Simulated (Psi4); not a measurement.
C₂H₂FGe: single-point calculation

System: C₂H₂FGe, multiplicity 2, SMILES C#[C][GeH][F].
Method: B3LYP/cc-pVTZ, UKS (Psi4 1.11).

The geometry comes from this level: PBE0-D4/def2-TZVP.

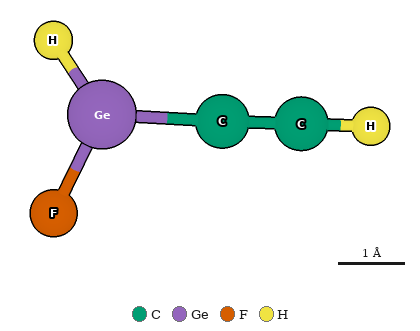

**Figure 1.** The input geometry (ball-and-stick view, seen on its broad side). Sticks mark near contacts.

### Summary

- outcome: converged
- total energy: −2254.339754 hartree
- basis functions: 161
- ⟨S²⟩: 0.753
- dipole moment: 2.22 D
- hardware: 1 thread of AMD EPYC (Zen 5), 16 GiB of memory available, shared host
- wall time: 12 s
- peak memory: 1.2 GiB

### The input (c2h2fge.py)
```python
import psi4

psi4.set_memory('1600 MB')
psi4.set_num_threads(1)
psi4.core.set_output_file('run.log', False)

m = psi4.geometry("""
0 2
C     -0.259200     0.074500    -1.769000
C      0.006200     0.034600    -0.591400
Ge     0.661100    -0.021100     1.180400
F     -0.021800    -1.442400     1.919600
H     -0.516900     0.107000    -2.803300
H      0.172500     1.183400     2.017600
units angstrom
symmetry c1
""")

psi4.set_options({
    'basis': 'cc-pVTZ',
    'reference': 'uks',
    'scf_type': 'df',
    'scf_initial_accelerator': 'ediis',
})

e, wfn = psi4.energy("b3lyp", molecule=m, return_wfn=True)
print('E =', round(e, 9))
```

Run as:
```bash
python c2h2fge.py
```

### Output
```
=> Loading Basis Set <=

    Name: CC-PVTZ
    Role: ORBITAL
    Keyword: BASIS

         ---------------------------------------------------------
                                   SCF
                              UKS Reference
                        1 Threads,   1525 MiB Core
         ---------------------------------------------------------

  ==> Geometry <==

    Molecular point group: c1
    Full point group: C1

    Geometry (in Angstrom), charge = 0, multiplicity = 2:

       Center              X                  Y                   Z               Mass
    ------------   -----------------  -----------------  -----------------  -----------------
         C           -0.638162819623     0.296077205779    -2.564468626297    12.000000000000
         C           -0.372762819623     0.256177205779    -1.386868626297    12.000000000000
         GE           0.282137180377     0.200477205779     0.384931373703    73.921177761000
         F           -0.400762819623    -1.220822794221     1.124131373703    18.998403162730
         H           -0.895862819623     0.328577205779    -3.598768626297     1.007825032230
         H           -0.206462819623     1.404977205779     1.222131373703     1.007825032230

  Running in c1 symmetry.

  Rotational constants: A =      0.43780  B =      0.10146  C =      0.08366 [cm^-1]
  Rotational constants: A =  13125.01866  B =   3041.65819  C =   2507.97136 [MHz]
  Nuclear repulsion =  231.057595401957400

  Charge       = 0
  Multiplicity = 2
  Electrons    = 55
  Nalpha       = 28
  Nbeta        = 27

  ==> Algorithm <==

  SCF Algorithm Type is DF.
  DIIS enabled.
  MOM disabled.
  Fractional occupation disabled.
  Guess Type is SAD.
  Energy threshold   = 1.00e-06
  Density threshold  = 1.00e-06
  Integral threshold = 1.00e-12

  ==> Primary Basis <==

  Basis Set: CC-PVTZ
    Blend: CC-PVTZ
    Number of shells: 57
    Number of basis functions: 161
    Number of Cartesian functions: 184
    Spherical Harmonics?: true
    Max angular momentum: 3

  ==> DFT Potential <==

   => LibXC <=

    Version 7.1.2

   => Composite Functional: B3LYP <=

    B3LYP Hyb-GGA Exchange-Correlation Functional

    Deriv               =              1
    GGA                 =           TRUE
    Meta                =          FALSE

    Exchange Hybrid     =           TRUE
    MP2 Hybrid          =          FALSE

   => Exchange Functionals <=

    0.0800   Slater exchange
    0.7200         Becke 88

   => Exact (HF) Exchange <=

    0.2000               HF

   => Correlation Functionals <=

    0.1900   Vosko, Wilk & Nusair (VWN5_RPA)
    0.8100   Lee, Yang & Parr

   => LibXC Density Thresholds  <==

    XC_HYB_GGA_XC_B3LYP:  1.00E-15

   => Molecular Quadrature <=

    Radial Scheme          =       TREUTLER
    Pruning Scheme         =           NONE
    Nuclear Scheme         =       TREUTLER

    Blocking Scheme        =         OCTREE
    BS radius alpha        =              1
    Pruning alpha          =              1
    Radial Points          =             75
    Spherical Points       =            302
    Total Points           =         130647
    Total Blocks           =           1043
    Max Points             =            256
    Max Functions          =            161
    Weights Tolerance      =       1.00E-15

   => Loading Basis Set <=

    Name: (CC-PVTZ AUX)
    Role: JKFIT
    Keyword: DF_BASIS_SCF

  ==> Integral Setup <==

  DFHelper Memory: AOs need 0.100 GiB; user supplied 0.659 GiB.
  SCF_SUBTYPE=INCORE selected. In-core MEM_DF algorithm will be used.
  Using in-core AOs.

  ==> MemDFJK: Density-Fitted J/K Matrices <==

    J tasked:                   Yes
    K tasked:                   Yes
    wK tasked:                   No
    Memory [MiB]:               674
    Algorithm:                 Core
    Schwarz Cutoff:           1E-12
    Mask sparsity (%):       4.6989
    Fitting Condition:        1E-10

   => Auxiliary Basis Set <=

  Basis Set: (CC-PVTZ AUX)
    Blend: CC-PVTZ-JKFIT
    Number of shells: 146
    Number of basis functions: 504
    Number of Cartesian functions: 627
    Spherical Harmonics?: true
    Max angular momentum: 4

  Cached 100.0% of DFT collocation blocks in 0.459 [GiB].

  Minimum eigenvalue in the overlap matrix is 9.9470740739E-05.
  Reciprocal condition number of the overlap matrix is 1.8992581590E-05.
    Using symmetric orthogonalization.

  ==> Pre-Iterations <==

  SCF Guess: Superposition of Atomic Densities via on-the-fly atomic UHF (no occupation information).

   -------------------------
    Irrep   Nso     Nmo
   -------------------------
     A        161     161
   -------------------------
    Total     161     161
   -------------------------

  ==> Iterations <==

                           Total Energy        Delta E     RMS |[F,P]|

   @DF-UKS iter SAD: -2250.55900122803678   -2.25056e+03   0.00000e+00
   @DF-UKS iter   1: -2253.12171962739467   -2.56272e+00   1.34408e-02 DIIS/EDIIS
   @DF-UKS iter   2: -2252.20466431670502    9.17055e-01   2.16252e-02 DIIS/EDIIS
   @DF-UKS iter   3: -2254.32022916047936   -2.11556e+00   1.33955e-03 DIIS/EDIIS
   @DF-UKS iter   4: -2254.29465880570751    2.55704e-02   1.93922e-03 DIIS/EDIIS
   @DF-UKS iter   5: -2254.33816213927685   -4.35033e-02   3.48081e-04 DIIS/EDIIS
   @DF-UKS iter   6: -2254.33967281849027   -1.51068e-03   8.55195e-05 DIIS
   @DF-UKS iter   7: -2254.33974018044046   -6.73620e-05   3.39272e-05 DIIS
   @DF-UKS iter   8: -2254.33975136788195   -1.11874e-05   8.76968e-06 DIIS
   @DF-UKS iter   9: -2254.33975315448561   -1.78660e-06   2.78763e-06 DIIS
   @DF-UKS iter  10: -2254.33975354634867   -3.91863e-07   1.14288e-06 DIIS
   @DF-UKS iter  11: -2254.33975366417235   -1.17824e-07   5.47749e-07 DIIS
  Energy and wave function converged.

  ==> Post-Iterations <==

   Electrons on quadrature grid:
      Nalpha   =   27.9999963727 ; deviation = -3.627e-06
      Nbeta    =   26.9999965082 ; deviation = -3.492e-06
      Ntotal   =   54.9999928809 ; deviation = -7.119e-06

   @Spin Contamination Metric:   3.161804600E-03
   @S^2 Expected:                7.500000000E-01
   @S^2 Observed:                7.531618046E-01
   @S   Expected:                5.000000000E-01
   @S   Observed:                5.000000000E-01

    Orbital Energies [Eh]
    ---------------------

    Alpha Occupied:

       1A   -398.789232     2A    -49.828746     3A    -44.350430
       4A    -44.349099     5A    -44.348403     6A    -24.656924
       7A    -10.202471     8A    -10.190947     9A     -6.260542
      10A     -4.433223    11A     -4.431149    12A     -4.428341
      13A     -1.269097    14A     -1.256181    15A     -1.254761
      16A     -1.253056    17A     -1.252450    18A     -1.143233
      19A     -0.770925    20A     -0.602090    21A     -0.546346
      22A     -0.451092    23A     -0.434048    24A     -0.416907
      25A     -0.377137    26A     -0.323102    27A     -0.313094
      28A     -0.238187

    Alpha Virtual:

      29A     -0.039630    30A     -0.006472    31A      0.042930
      32A      0.048399    33A      0.059916    34A      0.073303
      35A      0.121206    36A      0.152966    37A      0.175467
      38A      0.218793    39A      0.233361    40A      0.254961
      41A      0.275079    42A      0.281798    43A      0.309743
      44A      0.346588    45A      0.380855    46A      0.400271
      47A      0.424155    48A      0.450678    49A      0.458013
      50A      0.486500    51A      0.516474    52A      0.581546
      53A      0.614170    54A      0.629638    55A      0.700798
      56A      0.729589    57A      0.744741    58A      0.764801
      59A      0.799463    60A      0.830319    61A      0.835148
      62A      0.856249    63A      0.889154    64A      0.916537
      65A      0.945520    66A      0.961407    67A      0.978748
      68A      1.048044    69A      1.104400    70A      1.109753
      71A      1.153832    72A      1.163466    73A      1.175949
      74A      1.208868    75A      1.234309    76A      1.265323
      77A      1.283965    78A      1.327097    79A      1.351915
      80A      1.392064    81A      1.422288    82A      1.457199
      83A      1.495539    84A      1.525884    85A      1.621103
      86A      1.678163    87A      1.764000    88A      1.936687
      89A      1.993217    90A      2.024801    91A      2.038587
      92A      2.052879    93A      2.121658    94A      2.258840
      95A      2.341828    96A      2.359246    97A      2.420562
      98A      2.449518    99A      2.470643   100A      2.498417
     101A      2.508176   102A      2.515144   103A      2.548582
     104A      2.671041   105A      2.741329   106A      2.801249
     107A      2.825620   108A      2.895128   109A      2.900798
     110A      2.911489   111A      2.919384   112A      2.943440
     113A      2.997021   114A      3.023326   115A      3.046225
     116A      3.071076   117A      3.087656   118A      3.221677
     119A      3.276241   120A      3.289539   121A      3.310516
     122A      3.370732   123A      3.387843   124A      3.476736
     125A      3.518304   126A      3.587509   127A      3.673073
     128A      3.852013   129A      3.866020   130A      3.908882
     131A      3.916994   132A      3.962417   133A      3.996975
     134A      4.025672   135A      4.395890   136A      4.478913
     137A      4.587152   138A      4.641860   139A      4.695893
     140A      4.717859   141A      4.781288   142A      4.974827
     143A      5.412183   144A      5.633406   145A      5.646632
     146A      5.980833   147A      6.883013   148A      6.884425
     149A      6.885177   150A      6.894078   151A      6.912901
     152A      6.928670   153A      6.937055   154A      7.639157
     155A      8.298645   156A      8.313967   157A      8.500808
     158A      8.531389   159A      8.647570   160A     11.102143
     161A     15.745076

    Beta Occupied:

       1A   -398.787917     2A    -49.827961     3A    -44.348678
       4A    -44.348342     5A    -44.347858     6A    -24.654169
       7A    -10.200614     8A    -10.190374     9A     -6.258212
      10A     -4.430354    11A     -4.428187    12A     -4.427443
      13A     -1.266684    14A     -1.253251    15A     -1.251847
      16A     -1.250240    17A     -1.249772    18A     -1.137285
      19A     -0.767023    20A     -0.590482    21A     -0.540253
      22A     -0.443649    23A     -0.425364    24A     -0.406242
      25A     -0.367786    26A     -0.313196    27A     -0.311095

    Beta Virtual:

      28A     -0.139151    29A     -0.032628    30A      0.004926
      31A      0.049248    32A      0.053676    33A      0.063603
      34A      0.081716    35A      0.127220    36A      0.162432
      37A      0.191395    38A      0.224070    39A      0.237810
      40A      0.269195    41A      0.282947    42A      0.294230
      43A      0.320572    44A      0.354494    45A      0.387514
      46A      0.402067    47A      0.433132    48A      0.453483
      49A      0.459661    50A      0.488622    51A      0.524035
      52A      0.585115    53A      0.618423    54A      0.632787
      55A      0.708793    56A      0.737872    57A      0.750272
      58A      0.771857    59A      0.802014    60A      0.836086
      61A      0.840785    62A      0.863329    63A      0.894429
      64A      0.924667    65A      0.951866    66A      0.966492
      67A      0.987542    68A      1.061368    69A      1.115371
      70A      1.127183    71A      1.168352    72A      1.177717
      73A      1.191280    74A      1.224116    75A      1.251403
      76A      1.272165    77A      1.292537    78A      1.341122
      79A      1.358328    80A      1.399084    81A      1.435074
      82A      1.464396    83A      1.503500    84A      1.534715
      85A      1.632985    86A      1.683391    87A      1.776174
      88A      1.940908    89A      1.996121    90A      2.028184
      91A      2.042035    92A      2.055768    93A      2.124768
      94A      2.261705    95A      2.344606    96A      2.365660
      97A      2.425321    98A      2.453164    99A      2.474376
     100A      2.501290   101A      2.510873   102A      2.518764
     103A      2.552608   104A      2.680110   105A      2.745058
     106A      2.806775   107A      2.827622   108A      2.899535
     109A      2.905611   110A      2.914866   111A      2.922108
     112A      2.947364   113A      3.000841   114A      3.025591
     115A      3.048845   116A      3.072972   117A      3.089849
     118A      3.232202   119A      3.280390   120A      3.303824
     121A      3.316771   122A      3.374922   123A      3.391824
     124A      3.487854   125A      3.527705   126A      3.598187
     127A      3.678169   128A      3.861673   129A      3.880940
     130A      3.915412   131A      3.930787   132A      3.967871
     133A      4.000369   134A      4.032736   135A      4.398355
     136A      4.484756   137A      4.596417   138A      4.649008
     139A      4.698360   140A      4.720999   141A      4.788510
     142A      4.979711   143A      5.414168   144A      5.636567
     145A      5.647918   146A      5.982208   147A      6.886663
     148A      6.888141   149A      6.889973   150A      6.897733
     151A      6.918409   152A      6.931529   153A      6.940059
     154A      7.640367   155A      8.305102   156A      8.320454
     157A      8.509272   158A      8.535152   159A      8.653993
     160A     11.106177   161A     15.746963

    Final Occupation by Irrep:
              A
    DOCC [    27 ]
    SOCC [     1 ]
    NA   [    28 ]
    NB   [    27 ]

  @DF-UKS Final Energy: -2254.33975366417235

   => Energetics <=

    Nuclear Repulsion Energy =            231.0575954019573999
    One-Electron Energy =               -3597.3214999227384396
    Two-Electron Energy =                1193.3401144981444304
    DFT Exchange-Correlation Energy =     -81.4159636415358534
    Empirical Dispersion Energy =           0.0000000000000000
    VV10 Nonlocal Energy =                  0.0000000000000000
    Total Energy =                      -2254.3397536641723491

  UHF NO Occupations:
  HONO-2 :   26  A 1.9996266
  HONO-1 :   27  A 1.9990226
  HONO-0 :   28  A 1.0000000
  LUNO+0 :   29  A 0.0009774
  LUNO+1 :   30  A 0.0003734
  LUNO+2 :   31  A 0.0001069
  LUNO+3 :   32  A 0.0000438

Computation Completed

Properties will be evaluated at   0.000000,   0.000000,   0.000000 [a0]

Properties computed using the SCF density matrix

 Multipole Moments:

 ------------------------------------------------------------------------------------
     Multipole            Electronic (a.u.)      Nuclear  (a.u.)        Total (a.u.)
 ------------------------------------------------------------------------------------

 L = 1.  Multiply by 2.5417464519 to convert [e a0] to [Debye]
 Dipole X            :          3.5568541           -3.3001328            0.2567213
 Dipole Y            :         -0.2616666            0.8975185            0.6358518
 Dipole Z            :          6.3565640           -6.8968852           -0.5403212
 Magnitude           :                                                    0.8730179

 ------------------------------------------------------------------------------------

	total time  =         11 seconds =       0.18 minutes
```

### Standard output
```
E = -2254.339753664
```
